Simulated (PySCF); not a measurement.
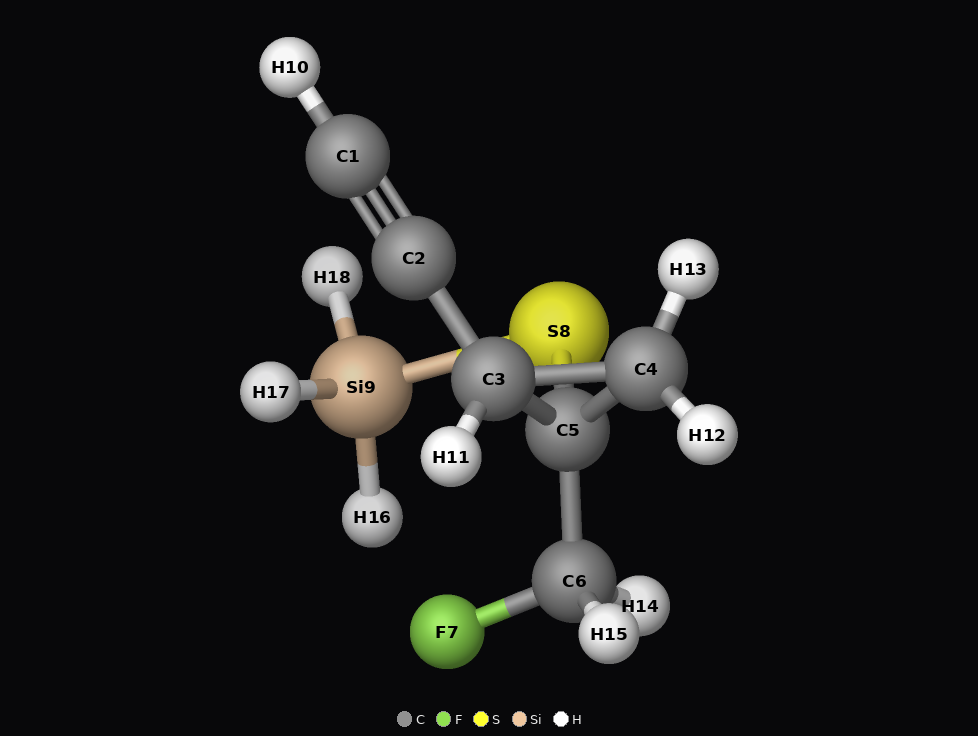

The geometry was computed by an optimisation with GFN2-xTB. No frequency run is at hand to confirm it as a minimum. Electric field gradients from the ground-state density, PBE0/pcSseg-1 (PySCF 2.14.0), non-relativistic apart from any core potentials.

Give the largest field-gradient component, the quadrupole coupling constant and the asymmetry for 33S at S8 (Q = −67.81 mb), 2H at H10 (Q = 2.86 mb), 2H at H11 (Q = 2.86 mb).

| atom | V_zz (a.u.) | e²qQ/h (MHz) | η |
| --- | --- | --- | --- |
| S8 | −2.425 | 38.6 | 0.88 |
| H10 | 0.398 | 0.268 | 0.01 |
| H11 | 0.314 | 0.211 | 0.10 |

The geometry is semi-empirical. Around Si such bond lengths and angles can be off by a tenth of an ångström or more and by several degrees, and values that hang on the shape move with them.

Run time: the PBE0/pcSseg-1 NMR shielding run behind this (18 atoms in its input) took 67 s of wall time on one thread (processor not recorded).
